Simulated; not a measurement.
# Si: what a guessed cell relaxes into, part 3 of 3

Aim: relax a trial structure of Si and see where it ends.

DFT PBE, scalar-relativistic, plane waves, PAW.

## 4. Final relaxation

The end of the coarse run is made exact in the group found at a tolerance of 0.06 Å and reduced to its primitive cell.

The input, input.yaml:

```yaml
crystal:
  lattice:
    - [-2.4013780953, 2.4013780953, 3.7420370664]
    - [2.4013780953, -2.4013780953, 3.7420370664]
    - [2.4013780953, 2.4013780953, -3.7420370664]
  atoms:
    - { symbol: Si, position: [0.875, 0.625, 0.25] }
    - { symbol: Si, position: [0.375, 0.625, 0.25] }
    - { symbol: Si, position: [0.375, 0.625, 0.75] }
    - { symbol: Si, position: [0.375, 0.125, 0.75] }
basis:
  ecutwfc: 420
kpoints:
  mp_grid: { grid: [14, 14, 14] }
hamiltonian:
  xc: pbe
scf:
  occupations: { method: gaussian, width: 0.1 }
output:
  forces: true
  stress: true
  eigenvalues: true
relax:
  adjacent_minimum: "off"
  f_tol: 0.01
  max_steps: 80
  cell: { stress_tol: 0.05 }
```

Started as:

```
> dft run input.yaml --threads 1 --pin off --max-ram 2560MiB --backend cpu --events-out ev --progress --plain --runs-dir out
```

The program printed:

```text
Warning: RAYON_NUM_THREADS=1 ignored (pool sized by the plan → 1); use --threads N
Engine: dft, aarch64-unknown-linux-gnu
Pseudopotentials: kind: paw
Pseudopotential: Si, paw, valence charge 4, recommended cutoff 420 eV (normal), Si.paw
Functional definition: PBE
  parameter kappa = 0.804
  parameter beta = 0.06672455060314922
  exchange = pbe_x(kappa = kappa, mu = beta*pi^2/3)
  correlation = pbe_c(beta = beta)
Crystal: 4 atoms, lattice volume = 86.316 Å³
Basis set: ecut = 420 eV, 1657 PW (Γ), exchange–correlation on 72×72×72 points (8 copies of the dense FFT grid, shifted against one another)
Bands: 12, of which v1, the nominal top of the filled ones, is band 8 counted from 1 (7 counted from 0)
Symmetry: 16 space group operations
Space group: I41/amd (ITA 141), of the structure as read, at distance tolerance 4.4e-5 Å
k-points: 244 of 2744
Non-local potential: Si, projectors of the file, l = 0: 2, l = 1: 2, l = 2: 2
PAW form: soft (Blöchl's): semilocal exchange-correlation on the pseudo side does not see the compensation charge
PAW one-centre angular grid: Si, 110 points (default); XC on 64 Gauss nodes
Initial density: superposition of atomic densities (neutral atoms: chi_scale 0, normalization atom), corrected by the library's trained network
Initial wavefunctions: pseudopotential atomic-orbital guess
Functional: x = pbe(κ = 0.804, μ = 0.2195149727645171), c = pbe(β = 0.06672455060314922)
SCF iter   1: F=—  HF=-2540.669464 eV  |F-HF|=—  |Δ(HF+E_count)|=         —  Δρ=5.43e-3  dr2=2.92e-2  ethr=1.77e-3  ⟨swp⟩=6.3  Hψ=22017  notcnv=0
preconditioner: auto → Kerker (q_TF=auto, 2.060 Å⁻¹)  [metal: Δε(μ)=0.002 eV  Ē_g=7.411 eV  σ=0.100 eV  W_gap=0.01  n_scr=14 (ndim 8)  ℏωp=16.0 eV  f_vac=0.008  D(μ)=1.67/eV (n_scr^D=14)]
SCF iter   2: F=—  HF=-2540.665749 eV  |F-HF|=—  |Δ(HF+E_count)|=   3.71e-3  Δρ=3.33e-3  dr2=1.12e-2  ethr=1.82e-4  ⟨swp⟩=1.0  Hψ=4885  notcnv=0
SCF iter   3: F=—  HF=-2540.665025 eV  |F-HF|=—  |Δ(HF+E_count)|=   7.24e-4  Δρ=5.04e-4  dr2=4.60e-4  ethr=6.97e-5  ⟨swp⟩=2.1  Hψ=4669  notcnv=0
SCF iter   4: F=—  HF=-2540.665023 eV  |F-HF|=—  |Δ(HF+E_count)|=   1.81e-6  Δρ=2.02e-4  dr2=6.45e-5  ethr=2.88e-6  ⟨swp⟩=2.1  Hψ=4757  notcnv=0
SCF iter   5: F=—  HF=-2540.665106 eV  |F-HF|=—  |Δ(HF+E_count)|=   8.28e-5  Δρ=7.87e-5  dr2=7.73e-6  ethr=4.03e-7  ⟨swp⟩=2.0  Hψ=4458  notcnv=0
SCF iter   6: F=—  HF=-2540.665117 eV  |F-HF|=—  |Δ(HF+E_count)|=   1.13e-5  Δρ=1.57e-5  dr2=2.87e-7  ethr=4.83e-8  ⟨swp⟩=2.1  Hψ=4796  notcnv=0
SCF iter   7: F=-2540.665118 eV  HF=-2540.665118 eV  |F-HF|=1.07e-8  |Δ(HF+E_count)|=   3.30e-7  Δρ=2.08e-6  dr2=3.81e-9  ethr=6.25e-10  ⟨swp⟩=7.1  Hψ=16935  notcnv=0
SCF 1 converged in 7 iterations: F = -2540.665118 eV  dr2 = 3.81e-9
relax step   1: F+E_penalty+E_count = -2540.66511779 eV  Δ(F+E_penalty+E_count) = +0.000e0 eV  max|allowed force component| = 2.058e-30 eV/Å  Δτ_max = 0.0000 Å  P = +0.192 GPa  Ω = 86.316 Å³  (7 SCF iters, dr2 threshold 1.00e-7 eV, accepted)
Crystal: 4 atoms, lattice volume = 86.385 Å³
Basis set: ecut = 420 eV, 1689 PW (Γ), exchange–correlation on 72×72×72 points (8 copies of the dense FFT grid, shifted against one another)
Initial density: handed on by an earlier stage of this run
Initial wavefunctions: those handed on with the density
iter 1 solved again at ethr=3.46e-6 eV; its pass at ethr=3.10e-3 eV (dr2=5.54e-4 eV) is discarded
SCF iter   1: F=—  HF=-2540.673263 eV  |F-HF|=—  |Δ(HF+E_count)|=         —  Δρ=8.51e-4  dr2=6.54e-4  ethr=3.46e-6  ⟨swp⟩=2.8  Hψ=24548  notcnv=0
preconditioner: auto → Kerker (q_TF=auto, 2.060 Å⁻¹)  [metal: Δε(μ)=0.002 eV  Ē_g=7.390 eV  σ=0.100 eV  W_gap=0.01  n_scr=14 (ndim 8)  ℏωp=16.0 eV  f_vac=0.000  D(μ)=1.86/eV (n_scr^D=14)]
SCF iter   2: F=—  HF=-2540.673126 eV  |F-HF|=—  |Δ(HF+E_count)|=   1.37e-4  Δρ=4.86e-4  dr2=2.18e-4  ethr=3.46e-6  ⟨swp⟩=1.0  Hψ=2928  notcnv=0
SCF iter   3: F=—  HF=-2540.673051 eV  |F-HF|=—  |Δ(HF+E_count)|=   7.56e-5  Δρ=3.63e-5  dr2=1.18e-6  ethr=1.36e-6  ⟨swp⟩=2.1  Hψ=4902  notcnv=0
SCF iter   4: F=-2540.673052 eV  HF=-2540.673052 eV  |F-HF|=1.07e-7  |Δ(HF+E_count)|=   6.86e-7  Δρ=9.66e-6  dr2=1.82e-7  ethr=2.50e-9  ⟨swp⟩=6.8  Hψ=16197  notcnv=0
SCF 2 converged in 4 iterations: F = -2540.673052 eV  dr2 = 1.82e-7
relax step   2: F+E_penalty+E_count = -2540.67305167 eV  Δ(F+E_penalty+E_count) = -7.934e-3 eV  max|allowed force component| = 8.382e-31 eV/Å  Δτ_max = 0.0000 Å  P = +0.082 GPa  Ω = 86.385 Å³  energy of the carried Pulay correction = -1.188e-5 eV  (4 SCF iters, dr2 threshold 4.00e-7 eV, accepted)
Crystal: 4 atoms, lattice volume = 85.568 Å³
Basis set: ecut = 420 eV, 1697 PW (Γ), exchange–correlation on 72×72×72 points (8 copies of the dense FFT grid, shifted against one another)
iter 1 solved again at ethr=4.21e-5 eV; its pass at ethr=3.10e-3 eV (dr2=6.73e-3 eV) is discarded
SCF iter   1: F=—  HF=-2540.688190 eV  |F-HF|=—  |Δ(HF+E_count)|=         —  Δρ=2.78e-3  dr2=6.71e-3  ethr=4.21e-5  ⟨swp⟩=1.4  Hψ=24611  notcnv=0
preconditioner: auto → Kerker (q_TF=auto, 2.063 Å⁻¹)  [metal: Δε(μ)=0.001 eV  Ē_g=7.433 eV  σ=0.100 eV  W_gap=0.01  n_scr=14 (ndim 8)  ℏωp=16.1 eV  f_vac=0.000  D(μ)=2.14/eV (n_scr^D=14)]
SCF iter   2: F=—  HF=-2540.686809 eV  |F-HF|=—  |Δ(HF+E_count)|=   1.38e-3  Δρ=1.60e-3  dr2=2.27e-3  ethr=4.19e-5  ⟨swp⟩=1.0  Hψ=2928  notcnv=0
SCF iter   3: F=—  HF=-2540.686172 eV  |F-HF|=—  |Δ(HF+E_count)|=   6.37e-4  Δρ=1.18e-4  dr2=1.11e-5  ethr=1.42e-5  ⟨swp⟩=2.1  Hψ=4874  notcnv=0
SCF iter   4: F=—  HF=-2540.686169 eV  |F-HF|=—  |Δ(HF+E_count)|=   3.42e-6  Δρ=3.37e-5  dr2=1.79e-6  ethr=6.91e-8  ⟨swp⟩=2.1  Hψ=4571  notcnv=0
SCF iter   5: F=-2540.686171 eV  HF=-2540.686171 eV  |F-HF|=2.15e-7  |Δ(HF+E_count)|=   1.65e-6  Δρ=9.29e-6  dr2=1.56e-7  ethr=2.50e-9  ⟨swp⟩=7.0  Hψ=17580  notcnv=0
SCF 3 converged in 5 iterations: F = -2540.686171 eV  dr2 = 1.56e-7
relax step   3: F+E_penalty+E_count = -2540.68617077 eV  Δ(F+E_penalty+E_count) = -1.312e-2 eV  max|allowed force component| = 1.997e-30 eV/Å  Δτ_max = 0.0000 Å  P = +0.624 GPa  Ω = 85.568 Å³  energy of the carried Pulay correction = +6.486e-5 eV  (5 SCF iters, dr2 threshold 4.00e-7 eV, accepted)
Crystal: 4 atoms, lattice volume = 87.455 Å³
Basis set: ecut = 420 eV, 1719 PW (Γ), exchange–correlation on 72×72×72 points (8 copies of the dense FFT grid, shifted against one another)
iter 1 solved again at ethr=1.06e-4 eV; its pass at ethr=3.10e-3 eV (dr2=1.70e-2 eV) is discarded
SCF iter   1: F=—  HF=-2540.694318 eV  |F-HF|=—  |Δ(HF+E_count)|=         —  Δρ=4.05e-3  dr2=1.65e-2  ethr=1.06e-4  ⟨swp⟩=1.2  Hψ=25041  notcnv=0
preconditioner: auto → Kerker (q_TF=auto, 2.056 Å⁻¹)  [metal: Δε(μ)=0.007 eV  Ē_g=7.343 eV  σ=0.100 eV  W_gap=0.04  n_scr=14 (ndim 8)  ℏωp=15.9 eV  f_vac=0.002  D(μ)=2.03/eV (n_scr^D=14)]
SCF iter   2: F=—  HF=-2540.690880 eV  |F-HF|=—  |Δ(HF+E_count)|=   3.44e-3  Δρ=2.34e-3  dr2=5.77e-3  ethr=1.03e-4  ⟨swp⟩=1.0  Hψ=2928  notcnv=0
SCF iter   3: F=—  HF=-2540.689212 eV  |F-HF|=—  |Δ(HF+E_count)|=   1.67e-3  Δρ=2.38e-4  dr2=7.59e-5  ethr=3.61e-5  ⟨swp⟩=2.1  Hψ=4908  notcnv=0
SCF iter   4: F=—  HF=-2540.689254 eV  |F-HF|=—  |Δ(HF+E_count)|=   4.18e-5  Δρ=6.96e-5  dr2=1.12e-5  ethr=4.74e-7  ⟨swp⟩=2.4  Hψ=4683  notcnv=0
SCF iter   5: F=—  HF=-2540.689263 eV  |F-HF|=—  |Δ(HF+E_count)|=   9.50e-6  Δρ=2.30e-5  dr2=7.73e-7  ethr=7.02e-8  ⟨swp⟩=2.1  Hψ=4518  notcnv=0
SCF iter   6: F=-2540.689265 eV  HF=-2540.689265 eV  |F-HF|=4.80e-8  |Δ(HF+E_count)|=   2.00e-6  Δρ=4.28e-6  dr2=1.83e-8  ethr=2.50e-9  ⟨swp⟩=7.0  Hψ=17547  notcnv=0
SCF 4 converged in 6 iterations: F = -2540.689265 eV  dr2 = 1.83e-8
relax step   4: F+E_penalty+E_count = -2540.68926506 eV  Δ(F+E_penalty+E_count) = -3.094e-3 eV  max|allowed force component| = 6.163e-31 eV/Å  Δτ_max = 0.0000 Å  P = -0.905 GPa  Ω = 87.455 Å³  energy of the carried Pulay correction = -1.613e-4 eV  (6 SCF iters, dr2 threshold 4.00e-7 eV, accepted)
Crystal: 4 atoms, lattice volume = 86.168 Å³
Basis set: ecut = 420 eV, 1687 PW (Γ), exchange–correlation on 72×72×72 points (8 copies of the dense FFT grid, shifted against one another)
iter 1 solved again at ethr=1.30e-5 eV; its pass at ethr=3.10e-3 eV (dr2=2.09e-3 eV) is discarded
SCF iter   1: F=—  HF=-2540.694355 eV  |F-HF|=—  |Δ(HF+E_count)|=         —  Δρ=1.38e-3  dr2=2.26e-3  ethr=1.30e-5  ⟨swp⟩=2.1  Hψ=24274  notcnv=0
preconditioner: auto → Kerker (q_TF=auto, 2.061 Å⁻¹)  [metal: Δε(μ)=0.004 eV  Ē_g=7.411 eV  σ=0.100 eV  W_gap=0.02  n_scr=14 (ndim 8)  ℏωp=16.0 eV  f_vac=0.000  D(μ)=1.97/eV (n_scr^D=14)]
SCF iter   2: F=—  HF=-2540.693864 eV  |F-HF|=—  |Δ(HF+E_count)|=   4.92e-4  Δρ=8.15e-4  dr2=8.60e-4  ethr=1.30e-5  ⟨swp⟩=1.0  Hψ=2928  notcnv=0
SCF iter   3: F=—  HF=-2540.693629 eV  |F-HF|=—  |Δ(HF+E_count)|=   2.35e-4  Δρ=1.31e-4  dr2=2.34e-5  ethr=5.38e-6  ⟨swp⟩=2.4  Hψ=4943  notcnv=0
SCF iter   4: F=—  HF=-2540.693638 eV  |F-HF|=—  |Δ(HF+E_count)|=   8.84e-6  Δρ=5.02e-5  dr2=4.71e-6  ethr=1.46e-7  ⟨swp⟩=2.2  Hψ=4617  notcnv=0
SCF iter   5: F=-2540.693640 eV  HF=-2540.693639 eV  |F-HF|=3.76e-7  |Δ(HF+E_count)|=   1.44e-6  Δρ=1.41e-5  dr2=2.13e-7  ethr=2.50e-9  ⟨swp⟩=4.9  Hψ=17408  notcnv=0
SCF 5 converged in 5 iterations: F = -2540.693640 eV  dr2 = 2.13e-7
relax step   5: F+E_penalty+E_count = -2540.69363958 eV  Δ(F+E_penalty+E_count) = -4.375e-3 eV  max|allowed force component| = 3.550e-30 eV/Å  Δτ_max = 0.0000 Å  P = +0.088 GPa  Ω = 86.168 Å³  energy of the carried Pulay correction = -1.452e-5 eV  (5 SCF iters, dr2 threshold 4.00e-7 eV, accepted)
Crystal: 4 atoms, lattice volume = 86.278 Å³
iter 1 solved again at ethr=9.01e-8 eV; its pass at ethr=3.10e-3 eV (dr2=1.44e-5 eV) is discarded
SCF iter   1: F=—  HF=-2540.693680 eV  |F-HF|=—  |Δ(HF+E_count)|=         —  Δρ=1.18e-4  dr2=1.60e-5  ethr=9.01e-8  ⟨swp⟩=2.6  Hψ=23994  notcnv=0
preconditioner: auto → Kerker (q_TF=auto, 2.060 Å⁻¹)  [metal: Δε(μ)=0.006 eV  Ē_g=7.402 eV  σ=0.100 eV  W_gap=0.04  n_scr=14 (ndim 8)  ℏωp=16.0 eV  f_vac=0.001  D(μ)=1.97/eV (n_scr^D=14)]
SCF iter   2: F=—  HF=-2540.693666 eV  |F-HF|=—  |Δ(HF+E_count)|=   1.47e-5  Δρ=6.94e-5  dr2=5.89e-6  ethr=9.01e-8  ⟨swp⟩=1.0  Hψ=2928  notcnv=0
SCF iter   3: F=—  HF=-2540.693664 eV  |F-HF|=—  |Δ(HF+E_count)|=   1.65e-6  Δρ=9.56e-6  dr2=1.25e-7  ethr=3.68e-8  ⟨swp⟩=2.2  Hψ=4928  notcnv=0
SCF iter   4: F=-2540.693664 eV  HF=-2540.693664 eV  |F-HF|=5.65e-9  |Δ(HF+E_count)|=   6.64e-8  Δρ=2.75e-6  dr2=1.58e-8  ethr=1.47e-10  ⟨swp⟩=5.9  Hψ=14415  notcnv=0
SCF 6 converged in 4 iterations: F = -2540.693664 eV  dr2 = 1.58e-8
relax step   6: F+E_penalty+E_count = -2540.69366393 eV  Δ(F+E_penalty+E_count) = -2.435e-5 eV  max|allowed force component| = 9.614e-31 eV/Å  Δτ_max = 0.0000 Å  P = -0.000 GPa  Ω = 86.278 Å³  energy of the carried Pulay correction = -2.711e-5 eV  (4 SCF iters, dr2 threshold 2.35e-8 eV, accepted)
Initial wavefunctions: pseudopotential atomic-orbital guess (no wavefunctions were taken with the density)
iter 1 solved again at ethr=5.60e-7 eV; its pass at ethr=3.10e-3 eV (dr2=8.97e-5 eV) is discarded
SCF iter   1: F=—  HF=-2540.694134 eV  |F-HF|=—  |Δ(HF+E_count)|=         —  Δρ=3.70e-5  dr2=1.11e-7  ethr=5.60e-7  ⟨swp⟩=3.2  Hψ=30406  notcnv=0
eigensolver tolerance schedule: the retry pair's looser diagonalisation over-reported the residual by 803.27 of it (diagonalisation noise at 0.17 of the residual, at the tolerance the schedule requests for it); recorded, not acted on — ethr = c·dr2/N_el stays at c = 1.0e-1
preconditioner: auto → Kerker (q_TF=auto, 2.060 Å⁻¹)  [metal: Δε(μ)=0.006 eV  Ē_g=7.403 eV  σ=0.100 eV  W_gap=0.03  n_scr=14 (ndim 8)  ℏωp=16.0 eV  f_vac=0.001  D(μ)=1.97/eV (n_scr^D=14)]
SCF iter   2: F=—  HF=-2540.694125 eV  |F-HF|=—  |Δ(HF+E_count)|=   8.57e-6  Δρ=1.95e-5  dr2=3.15e-8  ethr=6.97e-10  ⟨swp⟩=2.9  Hψ=5574  notcnv=0
SCF iter   3: F=—  HF=-2540.694126 eV  |F-HF|=—  |Δ(HF+E_count)|=   9.73e-7  Δρ=8.61e-7  dr2=1.29e-9  ethr=1.97e-10  ⟨swp⟩=2.0  Hψ=4904  notcnv=0
SCF iter   4: F=—  HF=-2540.694126 eV  |F-HF|=—  |Δ(HF+E_count)|=   1.26e-9  Δρ=5.00e-7  dr2=5.08e-10  ethr=8.09e-12  ⟨swp⟩=2.2  Hψ=4527  notcnv=0
SCF iter   5: F=-2540.694126 eV  HF=-2540.694126 eV  |F-HF|=7.28e-12  |Δ(HF+E_count)|=  8.69e-10  Δρ=1.38e-7  dr2=1.07e-11  ethr=1.00e-12  ⟨swp⟩=4.4  Hψ=15226  notcnv=0
SCF 7 converged in 5 iterations: F = -2540.694126 eV  dr2 = 1.07e-11
relax step   7: F+E_penalty+E_count = -2540.69412595 eV  Δ(F+E_penalty+E_count) = -4.620e-4 eV  max|allowed force component| = 1.159e-30 eV/Å  Δτ_max = 0.0000 Å  P = +0.007 GPa  Ω = 86.278 Å³  stress off target by 1.46e-2 GPa  SCF on the basis re-selected at this cell (its energy is not comparable with the rows above)  (5 SCF iters)
basis re-selected at this cell: Δ(F+E_penalty+E_count) = -4.620e-4 eV, ΔP = +0.008 GPa vs the last step (what re-selecting the basis moved, of the pressure what is left beyond the Pulay correction that the steps carried, after the strain that the cell walked since its last selection, with what the two solves' SCF thresholds leave and, on support functions, any second-order correction that the steps lacked; it is no measure of the basis error at this ecutwfc). This SCF's stress stands 1.46e-2 GPa from its target on what of the cell is left free (relax.cell.stress_tol is 5.00e-2 GPa) and its largest allowed force component is 1.16e-30 eV/Å (relax.f_tol is 1.00e-2 eV/Å): within both
SCF converged after 5 iterations
Free energy (F): -2540.694126 eV
Harris-Foulkes:  -2540.694126 eV  (|F-HF|=7.28e-12)
Internal energy: -2540.684269 eV  (E = F + TS)
E sigma→0 (E₀):  -2540.689197 eV
Entropy (-TS):   -0.009857 eV (-2.464 meV/atom)
Fermi energy:    5.313509 eV
--- Per-component energies (eV) ---
  E_band       = 4.690572
  E_kinetic    = 160.786409
  E_local      = -172.077610  (includes V_loc(G=0)·N_el)
  E_nonlocal   = 102.536284
  E_hartree    = 54.282929
  E_xc         = -220.494628
  E_vxc        = -186.504763  (∫ρ·V_xc dr)
  E_paw        = -2049.724857  (= ΣΔE_a)
  E_vpaw       = -8.615628  (= ΣTr[D̂ρ^β])
  E_aug_tail   = 0.000027  (compensation charges beyond the density's cutoff)
  E_ewald      = -415.992824
  E_smearing   = -0.009857  (= −TS)
  E_closure    = -0.000000  (closes the sum)
  Σ components = -2540.694126   (vs F -2540.694126, Δ=0.00e0)
--- Forces (eV/Å), atoms counted from 1 ---
  atom   1  Si    -0.00000000    -0.00000000    -0.00000000
  atom   2  Si    -0.00000000    -0.00000000     0.00000000
  atom   3  Si    -0.00000000    -0.00000000     0.00000000
  atom   4  Si    -0.00000000     0.00000000    -0.00000000
  max |Σ_I F_I| component: 8.78e-30 eV/Å
--- Stress (GPa, compression-positive) ---
        0.014562       0.000000       0.000000
        0.000000       0.014562      -0.000000
        0.000000      -0.000000      -0.007086
  P = ⅓ Tr σ = 0.0073 GPa (0.073 kbar)
--- Band table (eV; the first three rows and the last of 244) ---
  k-point 0: bands = ["-7.2302", "-1.4728", "1.2450", "1.2577", "1.2577", "2.2784", "2.2822", "2.2822", "4.9457", "4.9637", "6.8332", "9.8820"]
  k-point 1: bands = ["-7.1852", "-1.6685", "0.9739", "0.9827", "1.4192", "2.2128", "2.6251", "2.6254", "4.8933", "5.0040", "7.0135", "9.9591"]
  k-point 2: bands = ["-7.0510", "-2.1414", "0.5299", "0.5356", "1.7542", "2.0406", "3.2814", "3.2853", "4.7824", "5.1634", "7.5142", "10.1854"]
  k-point 243: bands = ["-5.1734", "-5.1734", "-0.6332", "-0.6332", "1.5716", "1.5716", "6.4933", "6.4933", "7.5416", "7.5416", "7.5541", "7.5541"]
--- Relaxed structure (6 steps of the walk, 6 accepted, 1 SCFs on fresh bases) ---
  F+E_penalty+E_count = -2540.69412595 eV   max|allowed force component| = 1.159e-30 eV/Å   (the final SCF, on the basis selected at the relaxed cell)
  cell:  # Å, volume = 86.2777 Å³
    - [-2.4789477748141446, 2.4789477748141446, 3.5099734461444654]
    - [2.4789477748141446, -2.4789477748141446, 3.5099734461444654]
    - [2.4789477748141446, 2.4789477748141446, -3.5099734461444654]
  atoms:
    - { symbol: Si, position: [0.8750000000000001, 0.6250000000000001, 0.25] }
    - { symbol: Si, position: [0.37500000000000006, 0.625, 0.25] }
    - { symbol: Si, position: [0.375, 0.625, 0.75] }
    - { symbol: Si, position: [0.375, 0.12499999999999997, 0.75] }
```

Run time: 2.1 min. Hardware: 1 thread of Arm Neoverse V1, shared host; peak memory 0.53 GiB.

Relaxation path:

```csv
step,energy from step 1 (eV/cell),largest force component (eV/Å),pressure (GPa),volume (Å³)
1,0.0000,0.0000,0.19,86.32
2,-0.0079,0.0000,0.08,86.38
3,-0.0211,0.0000,0.62,85.57
4,-0.0241,0.0000,-0.91,87.45
5,-0.0285,0.0000,0.09,86.17
6,-0.0285,0.0000,0.00,86.28
7,-0.0290,0.0000,0.01,86.28
```

Step 1 is the start. Step 7 repeats the geometry before it on a plane-wave basis chosen anew for that cell, so its energy need not be comparable with the rows above.

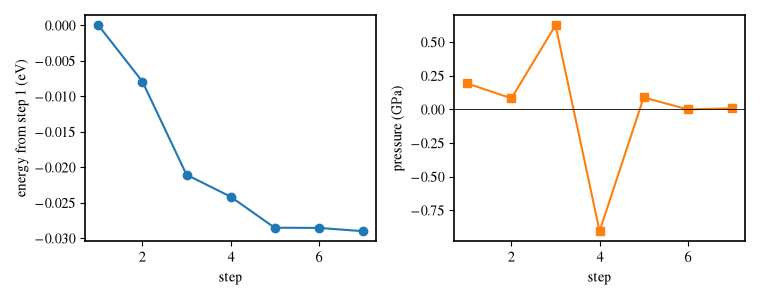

Energy and pressure along the relaxation.

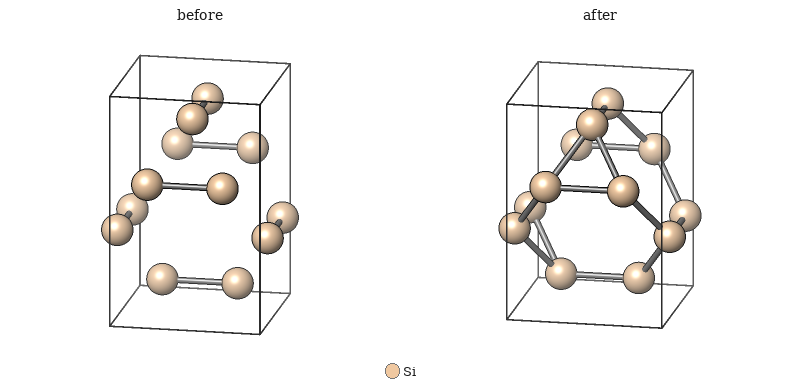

Before and after, at one scale.

Lengths and angles in the start's conventional setting:

|  | before | after | change |
| --- | --- | --- | --- |
| a (Å) | 4.803 | 4.958 | +3.2 % |
| b (Å) | 4.803 | 4.958 | +3.2 % |
| c (Å) | 7.484 | 7.020 | -6.2 % |
| volume (Å³/atom) | 21.58 | 21.57 | 0.0 % |
| shortest distance (Å) | 2.401 | 2.479 | +3.2 % |
| space group (0.01 Å) | I4_1/amd | Fd-3m | changed |

Forces and stress were held to the start's 16 operations: a distortion of lower symmetry was not tested.

## 5. Outcome

What follows sums up all 3 parts. Changes of volume or cell count from the first structure of part 1.

```
                              quantity                                                                      value
symmetry at the end (tolerance 0.05 Å)                                                space group Fd-3m (No. 227)
                     conventional cell  a = 7.014 Å, b = 7.014 Å, c = 7.014 Å, α = 90.00°, β = 90.00°, γ = 90.00°
                                volume                                                              21.57 Å³/atom
        energy over the standard state                                                              +0.64 eV/atom
                       gap on the mesh                                                               none (metal)
```

**Reading.** The symmetry goes from space group I4_1/amd (No. 141) to space group Fd-3m (No. 227) (read at 0.05 Å; 0.001 Å gives I4_1/amd (No. 141)), and the volume per atom grows by 52.9 % from the first guess. It lies above the element's standard state, so it is metastable at best. No finished test with a distortion of lower symmetry is shown, so the end may be a saddle point.
